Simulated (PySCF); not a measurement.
Spin–spin coupling calculation, with input and output: C₆H₆F₃N

The run: spin–spin coupling calculation of C₆H₆F₃N. Method and program: B97-2/6-31++G** indirect spin-spin coupling, non-relativistic, gas phase (PySCF 2.14.0).

The geometry comes from this level: GFN2-xTB.

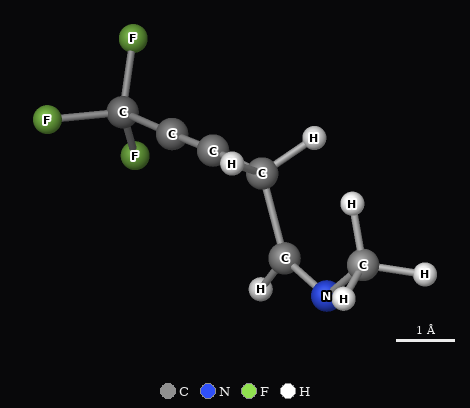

Figure 1. The structure as given in the input (ball-and-stick view, seen at a tilt).

## Key numbers

```json
{"quantity": "outcome", "value": "converged"}
{"quantity": "total energy", "value": "−586.270684 hartree"}
{"quantity": "HOMO", "value": "−7.13 eV"}
{"quantity": "LUMO", "value": "−0.70 eV"}
{"quantity": "dipole moment", "value": "3.82 D"}
{"quantity": "hardware", "value": "1 CPU thread, shared host"}
{"quantity": "wall time", "value": "90 s"}
{"quantity": "peak memory", "value": "0.96 GiB"}
```

Settings chosen away from the usual ones: B97-2/6-31++G**.

## The input
```
{"job": {"kind": "j", "xc": "B97-2", "basis": "6-31++G**"}, "charge": 0, "multiplicity": 1}
C      3.287711    -0.034048    -0.318949
N      2.217766     0.351991    -1.182788
C      1.007900     0.285688    -0.880916
C      0.398651    -0.202962     0.428170
C     -1.034161    -0.119705     0.407327
C     -2.229755    -0.031453     0.342608
C     -3.676567     0.065115     0.296679
F     -4.206894     0.334000     1.502789
F     -4.095430     1.037432    -0.531462
F     -4.249512    -1.074141    -0.128408
H      2.992186    -0.399416     0.670264
H      3.860056    -0.807546    -0.833151
H      3.942757     0.830636    -0.203044
H      0.301400     0.612632    -1.634866
H      0.780626     0.403329     1.255953
H      0.695668    -1.242608     0.600834
```

The first line tells a small driver script what to run in PySCF; the rest is the geometry in Å.

Command:
```bash
OMP_NUM_THREADS=1 python <driver script> task.json out
```

## The program's output
```
coarse grid: 14560 points
cycle   1  E = -586.1529083157  dE =  1.638e+00  |g| = 9.249e-01  |ddm| = 1.062e+03
cycle   2  E = -585.9672115373  dE =  1.857e-01  |g| = 1.415e+00  |ddm| = 2.571e+00
cycle   3  E = -586.3107279417  dE = -3.435e-01  |g| = 1.628e-01  |ddm| = 1.629e+00
cycle   4  E = -586.3157151359  dE = -4.987e-03  |g| = 7.721e-02  |ddm| = 3.120e-01
cycle   5  E = -586.3169808176  dE = -1.266e-03  |g| = 2.584e-02  |ddm| = 1.027e-01
cycle   6  E = -586.3171239478  dE = -1.431e-04  |g| = 1.063e-02  |ddm| = 4.303e-02
cycle   7  E = -586.3171494546  dE = -2.551e-05  |g| = 2.661e-03  |ddm| = 1.502e-02
cycle   8  E = -586.3171509702  dE = -1.516e-06  |g| = 2.586e-04  |ddm| = 3.482e-03
final grid: 145288 points
cycle   9  E = -586.2706782771  dE = -6.323e-05  |g| = 5.922e-03  |ddm| = 1.714e-01
cycle  10  E = -586.2706752072  dE =  3.070e-06  |g| = 7.405e-03  |ddm| = 1.404e-02
cycle  11  E = -586.2706840462  dE = -8.839e-06  |g| = 1.132e-03  |ddm| = 5.888e-03
cycle  12  E = -586.2706843018  dE = -2.556e-07  |g| = 4.302e-04  |ddm| = 2.182e-03
cycle  13  E = -586.2706843405  dE = -3.876e-08  |g| = 1.722e-04  |ddm| = 6.460e-04
cycle  14  E = -586.2706843470  dE = -6.450e-09  |g| = 6.647e-05  |ddm| = 3.060e-04
cycle  15  E = -586.2706843480  dE = -9.645e-10  |g| = 1.297e-05  |ddm| = 9.944e-05
```

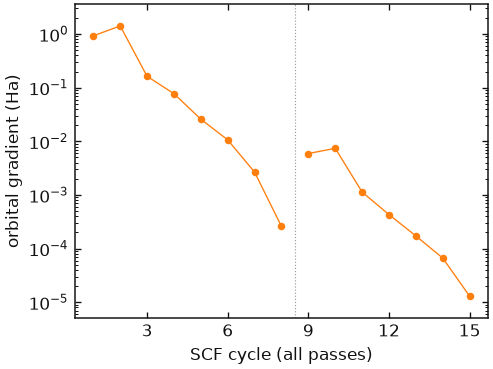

Figure 2. Convergence of the self-consistent field: orbital gradient against the SCF cycle. The dotted line marks the change from a coarse to the final integration grid. The first 8 cycles use a coarse grid, the final grid takes over at cycle 9, and the field converges after 15 cycles in all.

```
converged SCF energy = -586.2706843480

Indirect spin-spin couplings (Hz)
  i      j    bonds     total        FC       PSO       DSO        SD
  0 C   10 H    1    129.890   128.474     0.665     0.750         -
  0 C   11 H    1    144.377   143.109     0.589     0.679         -
  0 C   12 H    1    144.606   143.340     0.587     0.678         -
  0 C   13 H    3     11.905    12.259     0.254    -0.609         -
  0 C   14 H    4     -0.720    -0.777    -0.060     0.116         -
  0 C   15 H    4     -0.755    -0.809    -0.057     0.111         -
  1 N   10 H    2      0.578     0.402     0.051     0.124         -
  1 N   11 H    2      1.056     0.916     0.085     0.055         -
  1 N   12 H    2      0.947     0.798     0.094     0.055         -
  1 N   13 H    2     -9.109   -10.453     1.167     0.177         -
  1 N   14 H    3     -2.289    -2.448     0.102     0.058         -
  1 N   15 H    3     -2.326    -2.480     0.096     0.059         -
  2 C    7 F    5      2.481     2.464     0.068    -0.094     0.044
  2 C    8 F    5      2.455     2.566    -0.031     0.016    -0.096
  2 C    9 F    5      0.307     0.332     0.005    -0.044     0.014
  2 C   10 H    3      7.358     7.774    -0.384    -0.033         -
  2 C   11 H    3      9.874    10.162     0.199    -0.487         -
  2 C   12 H    3      9.904    10.192     0.204    -0.492         -
  2 C   13 H    1    189.991   189.363    -0.374     1.002         -
  2 C   14 H    2     -7.582    -7.657     0.082    -0.007         -
  2 C   15 H    2     -7.647    -7.726     0.084    -0.006         -
  3 C    7 F    4     -1.716    -1.635     0.029    -0.128     0.017
  3 C    8 F    4     -1.690    -1.615     0.045    -0.133     0.013
  3 C    9 F    4     -1.648    -1.553     0.027    -0.130     0.008
  3 C   10 H    4      0.231     0.006    -0.161     0.386         -
  3 C   11 H    4     -1.315    -1.238     0.117    -0.194         -
  3 C   12 H    4     -1.301    -1.222     0.120    -0.200         -
  3 C   13 H    2     12.281    12.410     0.047    -0.175         -
  3 C   14 H    1    150.881   149.184     0.771     0.926         -
  3 C   15 H    1    151.009   149.313     0.771     0.925         -
  4 C    7 F    3      7.143     9.863    -0.847    -0.213    -1.660
  4 C    8 F    3      8.339    10.766    -0.601    -0.223    -1.603
  4 C    9 F    3      7.790    10.356    -0.710    -0.218    -1.637
  4 C   13 H    3      3.305     3.098    -0.094     0.302         -
  4 C   14 H    2    -11.912   -11.724    -0.158    -0.030         -
  4 C   15 H    2    -11.920   -11.732    -0.157    -0.032         -
  5 C    7 F    2     37.430    36.813    -0.742     0.122     1.238
  5 C    8 F    2     38.950    38.335    -0.761     0.125     1.252
  5 C    9 F    2     38.164    37.481    -0.710     0.123     1.270
  5 C   10 H    6      0.226     0.162     0.163    -0.099         -
  5 C   13 H    4     -0.317    -0.250    -0.182     0.115         -
  5 C   14 H    3      6.499     6.339     0.454    -0.295         -
  5 C   15 H    3      6.499     6.339     0.455    -0.295         -
  6 C    7 F    1   -224.621  -203.963   -27.984     1.483     5.843
  6 C    8 F    1   -224.796  -204.089   -28.037     1.484     5.846
  6 C    9 F    1   -224.540  -203.781   -28.067     1.484     5.825
  6 C   14 H    4     -1.849    -1.855     0.083    -0.077         -
  6 C   15 H    4     -1.856    -1.862     0.084    -0.078         -
  7 F    8 F    2    140.363   115.140   -18.106    -0.220    43.550
  7 F    9 F    2    138.915   114.975   -19.225    -0.222    43.386
  7 F   13 H    6     -0.174    -0.078     0.307    -0.418     0.015
  7 F   14 H    5      6.469     6.781    -0.041    -0.247    -0.024
  7 F   15 H    5      0.459     0.677     0.240    -0.517     0.060
  8 F    9 F    2    140.197   115.289   -18.362    -0.220    43.490
  8 F   13 H    6     -0.181    -0.079    -0.462     0.455    -0.094
  8 F   14 H    5      0.394     0.627     0.246    -0.534     0.056
  8 F   15 H    5      5.273     5.343     0.523    -0.759     0.166
  9 F   12 H    8     -0.171    -0.022     0.261    -0.422     0.012
  9 F   14 H    5      5.554     5.619     0.514    -0.746     0.168
  9 F   15 H    5      6.742     7.068    -0.034    -0.257    -0.035
 10 H   11 H    2    -10.549    -9.926     1.954    -2.576         -
 10 H   12 H    2    -10.432    -9.809     1.953    -2.576         -
 10 H   13 H    4     -1.471    -0.705     1.233    -1.999         -
 10 H   14 H    5      0.374    -0.264    -1.402     2.040         -
 10 H   15 H    5      0.413    -0.203    -1.347     1.963         -
 11 H   12 H    2    -18.959   -18.391     2.026    -2.595         -
 11 H   13 H    4     -4.050    -3.431     1.202    -1.822         -
 11 H   14 H    5      1.869     2.188     0.766    -1.085         -
 11 H   15 H    5      2.906     2.943     0.042    -0.078         -
 12 H   13 H    4     -3.988    -3.369     1.204    -1.823         -
 12 H   14 H    5      2.808     2.852     0.061    -0.105         -
 12 H   15 H    5      1.843     2.169     0.779    -1.105         -
 13 H   14 H    3      2.085     2.705     1.423    -2.043         -
 13 H   15 H    3      1.985     2.595     1.409    -2.020         -
 14 H   15 H    2    -20.489   -20.241     1.794    -2.042         -
```

Hardware used: one thread of Arm Neoverse N1. The machine was shared with other jobs.
